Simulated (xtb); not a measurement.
# Frequency calculation of CH5NSSi

The run: frequency calculation of CH5NSSi. Method and program: GFN1-xTB (xtb 6.7.1).

The geometry was optimised with GFN1-xTB.

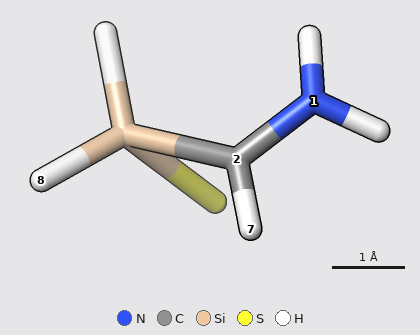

The structure as given in the input (stick view, seen at a tilt; atoms are numbered from 1 in the order of the input).

Key numbers

```json
{"quantity": "outcome", "value": "converged"}
{"quantity": "electrons treated", "value": "24"}
{"quantity": "total energy", "value": "−13.574632 hartree"}
{"quantity": "dispersion energy", "value": "−0.003245 hartree"}
{"quantity": "basis functions", "value": "38"}
{"quantity": "HOMO", "value": "−10.77 eV"}
{"quantity": "LUMO", "value": "−6.95 eV"}
{"quantity": "zero-point energy", "value": "0.059996 hartree"}
{"quantity": "dipole moment", "value": "2.36 D"}
{"quantity": "wavenumbers, lowest and highest", "value": "72 and 3561 cm⁻¹"}
{"quantity": "hardware", "value": "1 thread of Intel Xeon @ 2.70GHz, 189 GiB of memory available, shared host"}
{"quantity": "wall time", "value": "0.65 s"}
{"quantity": "peak memory", "value": "0.071 GiB"}
```

Settings noted for this run: method = gfn1-xtb; task = frequencies; x = {"hess_scc_accuracy": 30}; geo = {"prev": "A"}. These settings are looser than, or depart from, a standard set-up, so the numbers are not reference values for this system.

Input file (input.xyz)
```
9
start
N      0.12389     1.47918     0.38504
C      0.43292     0.34261    -0.31217
Si    -0.06244    -1.40942     0.10299
S     -1.40564    -0.63524    -1.18427
H     -0.44850     1.35817     1.20618
H     -0.11543     2.29718    -0.15407
H      0.97194     0.58244    -1.23037
H      0.89358    -2.41218    -0.31328
H     -0.39034    -1.60273     1.49996
```

File input.inp
```
$hess
   sccacc=30
$end
```

Command:
```bash
xtb input.xyz -I input.inp --gfn 1 --hess | tee run.log
```

Output
```
* xtb version 6.7.1
   ID    Z sym.   atoms
    1    7 N      1
    2    6 C      2
    3   14 Si     3
    4   16 S      4
    5    1 H      5-9

           -------------------------------------------------
          |                Calculation Setup                |
           -------------------------------------------------

          program call               : xtb input.xyz -I input.inp --gfn 1 --hess
          coordinate file            : input.xyz
          omp threads                :                     1

           -------------------------------------------------
          |                 G F N 1 - x T B                 |
           -------------------------------------------------

      * Hamiltonian:
        H0-scaling (s, p, d)           1.850000    2.250000    2.000000
        zeta-weighting                 0.000000
      * Dispersion:
        s8                             2.400000
        a1                             0.630000
        a2                             5.000000
        s9                             0.000000
      * Repulsion:
        kExp                           1.500000
        rExp                           1.000000
      * Coulomb:
        alpha                          2.000000
        third order                    atomic
        anisotropic                    false
      * Halogen bond correction:
        rad-scale                      1.300000
        damping                        0.440000

          ...................................................
          :                      SETUP                      :
          :.................................................:
          :  # basis functions                  38          :
          :  # atomic orbitals                  36          :
          :  # shells                           20          :
          :  # electrons                        24          :
          :  # halogen bonds                     0          :
          :  max. iterations                   250          :
          :  Hamiltonian                  GFN1-xTB          :
          :  restarted?                      false          :
          :  GBSA solvation                  false          :
          :  PC potential                    false          :
          :  electronic temp.          300.0000000     K    :
          :  accuracy                    1.0000000          :
          :  -> integral cutoff          0.2500000E+02      :
          :  -> integral neglect         0.1000000E-07      :
          :  -> SCF convergence          0.1000000E-05 Eh   :
          :  -> wf. convergence          0.2000000E-04 e    :
          :  Broyden damping             0.4000000          :
          :  net charge                          0          :
          :  unpaired electrons                  0          :
          ...................................................

 iter      E             dE          RMSdq      gap      omega  full diag
   1    -13.6587294 -0.136587E+02  0.659E+00    3.88       0.0  T
   2    -13.6979114 -0.391820E-01  0.418E+00    3.71       1.0  T
   3    -13.6831507  0.147606E-01  0.148E+00    4.04       1.0  T
   4    -13.7007795 -0.176287E-01  0.535E-01    3.80       1.0  T
   5    -13.7031763 -0.239677E-02  0.885E-02    3.82       1.0  T
   6    -13.7032287 -0.524238E-04  0.171E-02    3.82       1.9  T
   7    -13.7032301 -0.137601E-05  0.387E-03    3.82       8.6  T
   8    -13.7032301 -0.842731E-08  0.746E-04    3.82      44.7  T
   9    -13.7032301 -0.350809E-08  0.181E-04    3.82     184.1  T
  10    -13.7032301 -0.229415E-09  0.509E-05    3.82     655.0  T

   *** convergence criteria satisfied after 10 iterations ***

         #    Occupation            Energy/Eh            Energy/eV
      -------------------------------------------------------------
         1        2.0000           -0.8241517             -22.4263
       ...           ...                  ...                  ...
         6        2.0000           -0.5312099             -14.4550
         7        2.0000           -0.4992106             -13.5842
         8        2.0000           -0.4574399             -12.4476
         9        2.0000           -0.4541800             -12.3589
        10        2.0000           -0.4245050             -11.5514
        11        2.0000           -0.4053697             -11.0307
        12        2.0000           -0.3958066             -10.7704 (HOMO)
        13                         -0.2554699              -6.9517 (LUMO)
        14                         -0.1935935              -5.2679
        15                         -0.1481305              -4.0308
        16                         -0.1300295              -3.5383
        17                         -0.1084063              -2.9499
       ...                                ...                  ...
        36                          1.6629494              45.2512
      -------------------------------------------------------------
                  HL-Gap            0.1403367 Eh            3.8188 eV
             Fermi-level           -0.3256383 Eh           -8.8611 eV

 SCC (total)                   0 d,  0 h,  0 min,  0.018 sec
 SCC setup                      ...        0 min,  0.000 sec (  0.700%)
 Dispersion                     ...        0 min,  0.000 sec (  0.286%)
 classical contributions        ...        0 min,  0.000 sec (  0.116%)
 integral evaluation            ...        0 min,  0.005 sec ( 26.182%)
 iterations                     ...        0 min,  0.005 sec ( 25.704%)
 molecular gradient             ...        0 min,  0.008 sec ( 45.134%)
 printout                       ...        0 min,  0.000 sec (  1.729%)

         :::::::::::::::::::::::::::::::::::::::::::::::::::::
         ::                     SUMMARY                     ::
         :::::::::::::::::::::::::::::::::::::::::::::::::::::
         :: total energy             -13.574632410638 Eh    ::
         :: gradient norm              0.000073809709 Eh/a0 ::
         :: HOMO-LUMO gap              3.818754905141 eV    ::
         ::.................................................::
         :: SCC energy               -13.703230066232 Eh    ::
         :: -> electrostatic           0.018841459550 Eh    ::
         :: repulsion energy           0.131842219312 Eh    ::
         :: dispersion energy         -0.003244563718 Eh    ::
         :: halogen bond corr.         0.000000000000 Eh    ::
         :: add. restraining           0.000000000000 Eh    ::
         :: total charge              -0.000000000000 e     ::
         :::::::::::::::::::::::::::::::::::::::::::::::::::::

           -------------------------------------------------
          |                Numerical Hessian                |
           -------------------------------------------------
step length          :   0.00500
SCC accuracy         :  30.00000
Hessian scale factor :   1.00000
frozen atoms in %    :   0.00000    0
RMS gradient         :   0.00007
estimated CPU  time      0.01 min

writing file <hessian>.

 projected vibrational frequencies (cm⁻¹)
eigval :       -0.00    -0.00    -0.00     0.00     0.00     0.00
eigval :       72.39   203.04   318.08   448.07   514.40   545.91
eigval :      622.25   661.91   682.56   766.03   880.05   903.24
eigval :     1071.79  1247.41  1352.48  1533.61  2214.14  2231.86
eigval :     3029.28  3475.68  3560.85
           -------------------------------------------------
          |                Property Printout                |
           -------------------------------------------------

    * Orbital Energies and Occupations

         #    Occupation            Energy/Eh            Energy/eV
      -------------------------------------------------------------
         1        2.0000           -0.8241513             -22.4263
         2        2.0000           -0.7816585             -21.2700
         3        2.0000           -0.6245549             -16.9950
         4        2.0000           -0.6005513             -16.3418
         5        2.0000           -0.5781978             -15.7336
         6        2.0000           -0.5312101             -14.4550
         7        2.0000           -0.4992107             -13.5842
         8        2.0000           -0.4574400             -12.4476
         9        2.0000           -0.4541802             -12.3589
        10        2.0000           -0.4245049             -11.5514
        11        2.0000           -0.4053694             -11.0307
        12        2.0000           -0.3958065             -10.7704 (HOMO)
        13                         -0.2554700              -6.9517 (LUMO)
        14                         -0.1935936              -5.2679
        15                         -0.1481305              -4.0308
        16                         -0.1300295              -3.5383
        17                         -0.1084062              -2.9499
        18                         -0.0735029              -2.0001
        19                         -0.0697540              -1.8981
        20                         -0.0555321              -1.5111
        21                         -0.0466911              -1.2705
        22                         -0.0291917              -0.7943
        23                         -0.0205572              -0.5594
       ...                                ...                  ...
        36                          1.6629493              45.2512
      -------------------------------------------------------------
                  HL-Gap            0.1403365 Eh            3.8187 eV
             Fermi-level           -0.3256382 Eh           -8.8611 eV

  Mulliken/CM5 charges         n(s)   n(p)   n(d)
     1N    -0.39977 -0.85751   1.424  3.976  0.000
     2C     0.08657  0.13805   1.099  2.814  0.000
     3Si    0.19591 -0.05394   1.201  1.805  0.798
     4S    -0.20469 -0.17795   1.896  4.321 -0.013
     5H     0.21507  0.40655   0.785  0.000  0.000
     6H     0.21500  0.40461   0.785  0.000  0.000
     7H     0.03147  0.10102   0.969  0.000  0.000
     8H    -0.06790  0.02134   1.068  0.000  0.000
     9H    -0.07167  0.01783   1.072  0.000  0.000

Wiberg/Mayer (AO) data.
largest (>0.10) Wiberg bond orders for each atom

 ---------------------------------------------------------------------------
     #   Z sym  total        # sym  WBO       # sym  WBO       # sym  WBO
 ---------------------------------------------------------------------------
     1   7 N    3.232 --     2 C    1.219     5 H    0.932     6 H    0.929
                             4 S    0.130
     2   6 C    3.784 --     1 N    1.219     3 Si   1.020     7 H    0.964
                             4 S    0.536
     3  14 Si   4.638 --     4 S    1.700     2 C    1.020     9 H    0.932
                             8 H    0.931
     4  16 S    2.428 --     3 Si   1.700     2 C    0.536     1 N    0.130
     5   1 H    0.964 --     1 N    0.932
     6   1 H    0.963 --     1 N    0.929
     7   1 H    1.014 --     2 C    0.964
     8   1 H    0.992 --     3 Si   0.931
     9   1 H    0.991 --     3 Si   0.932
 ---------------------------------------------------------------------------

Topologies differ in total number of bonds
Writing topology from bond orders to xtbtopo.mol

 dipole moment from electron density (au)
     X       Y       Z
   0.2211   0.7398   0.5159  total (Debye):    2.360

           -------------------------------------------------
          |               Frequency Printout                |
           -------------------------------------------------
 projected vibrational frequencies (cm⁻¹)
eigval :       -0.00    -0.00    -0.00     0.00     0.00     0.00
eigval :       72.39   203.04   318.08   448.07   514.40   545.91
eigval :      622.25   661.91   682.56   766.03   880.05   903.24
eigval :     1071.79  1247.41  1352.48  1533.61  2214.14  2231.86
eigval :     3029.28  3475.68  3560.85
 reduced masses (amu)
   1: 16.01   2: 24.54   3: 28.69   4: 18.07   5: 18.54   6: 25.88   7: 21.33   8: 10.12
   9: 11.37  10:  4.20  11:  6.50  12:  3.06  13:  8.68  14: 13.48  15:  4.36  16: 24.07
Molecule has no symmetry elements
It seems to be the C1 point group
  17:  2.16  18:  3.23  19:  2.29  20:  8.95  21:  6.24  22:  2.69  23:  2.10  24:  1.63
  25:  1.82  26:  1.48  27:  2.16
 IR intensities (km·mol⁻¹)
   1:  2.28   2:  0.11   3:  2.25   4:  2.08   5:  1.73   6:  0.85   7:213.92   8: 20.62
   9: 20.98  10: 26.96  11:127.03  12: 34.01  13:221.09  14: 57.59  15:610.31  16: 62.55
  17: 39.80  18:397.79  19: 13.63  20:103.97  21: 88.85  22:117.04  23:366.25  24:192.46
  25: 22.12  26: 33.82  27:  4.96
 Raman intensities (Ä⁴*amu⁻¹)
   1:  0.00   2:  0.00   3:  0.00   4:  0.00   5:  0.00   6:  0.00   7:  0.00   8:  0.00
   9:  0.00  10:  0.00  11:  0.00  12:  0.00  13:  0.00  14:  0.00  15:  0.00  16:  0.00
  17:  0.00  18:  0.00  19:  0.00  20:  0.00  21:  0.00  22:  0.00  23:  0.00  24:  0.00
  25:  0.00  26:  0.00  27:  0.00
 output can be read by thermo (or use thermo option).
 writing <g98.out> molden fake output.
 recommended (thermochemical) frequency scaling factor: 1.0
           -------------------------------------------------
          |             Thermodynamic Functions             |
           -------------------------------------------------

c1  symmetry found (for desy threshold:  0.10E+00) used in thermo

          ...................................................
          :                      SETUP                      :
          :.................................................:
          :  # frequencies                          21      :
          :  # imaginary freq.                       0      :
          :  linear?                             false      :
          :  only rotor calc.                    false      :
          :  symmetry                               c1      :
          :  rotational number                       1      :
          :  scaling factor                  1.0000000      :
          :  rotor cutoff                   50.0000000 cm⁻¹ :
          :  imag. cutoff                  -20.0000000 cm⁻¹ :
          :.................................................:

    mode    ω/cm⁻¹     T·S(HO)/kcal·mol⁻¹    T·S(FR)/kcal·mol⁻¹   T·S(vib)
   ------------------------------------------------------------------------
       1     72.39    -1.21863 ( 81.46%)    -0.94641 ( 18.54%)    -1.16816
       2    203.04    -0.62772 ( 99.63%)    -0.64122 (  0.37%)    -0.62777
   ------------------------------------------------------------------------

   temp. (K)  partition function   enthalpy   heat capacity  entropy
                                   cal/mol     cal/K/mol   cal/K/mol   J/K/mol
 298.15  VIB   11.2                 1924.635     14.156     11.080
         ROT  0.105E+06              888.752      2.981     25.962
         INT  0.117E+07             2813.388     17.137     37.042
         TR   0.843E+27             1481.254      4.968     39.426
         TOT                        4294.6415    22.1047    76.4675   319.9401

       T/K    H(0)-H(T)+PV         H(T)/Eh          T*S/Eh         G(T)/Eh
   ------------------------------------------------------------------------
    298.15    0.684395E-02    0.668396E-01    0.363322E-01    0.305074E-01
   ------------------------------------------------------------------------

         :::::::::::::::::::::::::::::::::::::::::::::::::::::
         ::                  THERMODYNAMIC                  ::
         :::::::::::::::::::::::::::::::::::::::::::::::::::::
         :: total free energy         -13.544125023936 Eh   ::
         ::.................................................::
         :: total energy              -13.574632410649 Eh   ::
         :: zero point energy           0.059995630506 Eh   ::
         :: G(RRHO) w/o ZPVE           -0.029488243793 Eh   ::
         :: G(RRHO) contrib.            0.030507386713 Eh   ::
         :::::::::::::::::::::::::::::::::::::::::::::::::::::

           -------------------------------------------------
          | TOTAL ENERGY              -13.574632410649 Eh   |
          | TOTAL ENTHALPY            -13.507792833280 Eh   |
          | TOTAL FREE ENERGY         -13.544125023936 Eh   |
          | GRADIENT NORM               0.000074284221 Eh/α |
          | HOMO-LUMO GAP               3.818749427170 eV   |
           -------------------------------------------------

------------------------------------------------------------------------
------------------------------------------------------------------------
 total:
 *  cpu-time:     0 d,  0 h,  0 min,  0.598 sec
 * ratio c/w:     0.979 speedup
 SCF:
 *  cpu-time:     0 d,  0 h,  0 min,  0.017 sec
 * ratio c/w:     0.968 speedup
 analytical hessian:
 *  cpu-time:     0 d,  0 h,  0 min,  0.570 sec
 * ratio c/w:     0.980 speedup
```

File vibspectrum
```
$vibrational spectrum
#  mode     symmetry     wave number   IR intensity    selection rules
#                         cm**(-1)      (km*mol⁻¹)        IR
     1                      -0.00         0.00000          -
     2                      -0.00         0.00000          -
     3                      -0.00         0.00000          -
     4                       0.00         0.00000          -
     5                       0.00         0.00000          -
     6                       0.00         0.00000          -
     7        a             72.39       213.91636         YES
     8        a            203.04        20.61557         YES
     9        a            318.08        20.97646         YES
    10        a            448.07        26.96046         YES
    11        a            514.40       127.02762         YES
    12        a            545.91        34.00572         YES
    13        a            622.25       221.09224         YES
    14        a            661.91        57.59486         YES
    15        a            682.56       610.30680         YES
    16        a            766.03        62.55103         YES
    17        a            880.05        39.80201         YES
    18        a            903.24       397.78626         YES
    19        a           1071.79        13.63444         YES
    20        a           1247.41       103.97174         YES
    21        a           1352.48        88.85104         YES
    22        a           1533.61       117.04117         YES
    23        a           2214.14       366.25491         YES
    24        a           2231.86       192.46412         YES
    25        a           3029.28        22.11887         YES
    26        a           3475.68        33.81955         YES
    27        a           3560.85         4.96088         YES
$end
```

Standard error
```
normal termination of xtb
```

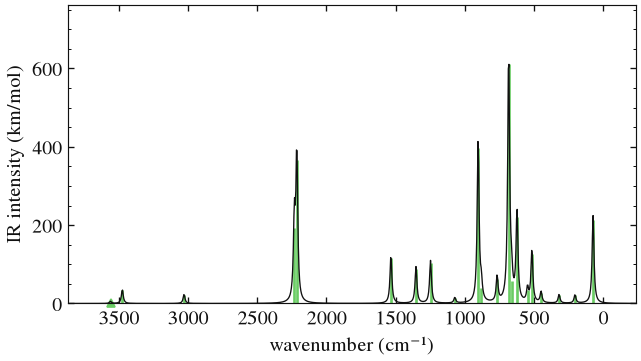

Harmonic infrared spectrum, unscaled: sticks (degenerate modes added up, dark ones marked on the axis) with a Lorentzian envelope of 16 cm⁻¹ full width, scaled to the tallest stick. 21 modes from 72 to 3561 cm⁻¹, none imaginary. The strongest line is at 683 cm⁻¹ (610 km/mol).
